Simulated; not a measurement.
# Electrostatic potential of Pb(310)

A slab of Pb(310) between vacuum on both sides (LDA, 12 × 8 k-points in the plane). The curve is the electrostatic potential energy of an electron, averaged over planes parallel to the surface; zero is the Fermi level.

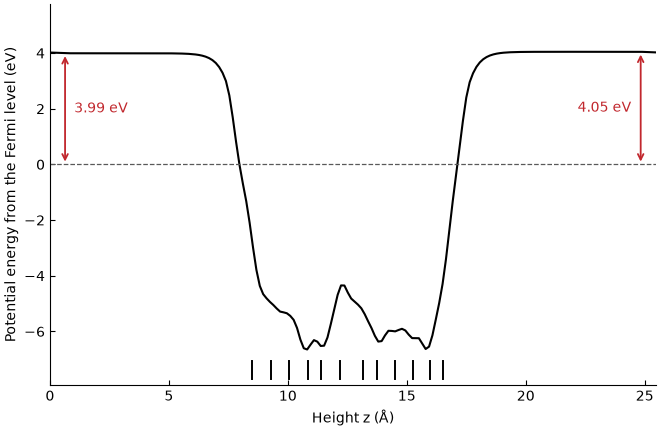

Away from the slab the potential is flat, and its height above the Fermi level is the work function: 4.05 eV on the upper face and 3.99 eV on the lower one. The difference of 0.06 eV is the step that the slab's dipole makes between its two sides. The ticks at the foot mark the 12 atomic layers, 8.0 Å from the first to the last. Near the lower face the layers keep the bulk's spacing, near the upper one they are relaxed. Near the atoms the curve depends on how their cores are smoothed; only its flat parts count here.

Values given without a source come from calculations.

Measured cost: 1.9 min on 4 threads of Intel Xeon Platinum 8488C (Sapphire Rapids), shared host (SCF and DOS, LDA, Pb, 12 atoms, k-mesh 12×8×1, cutoff 420 eV).
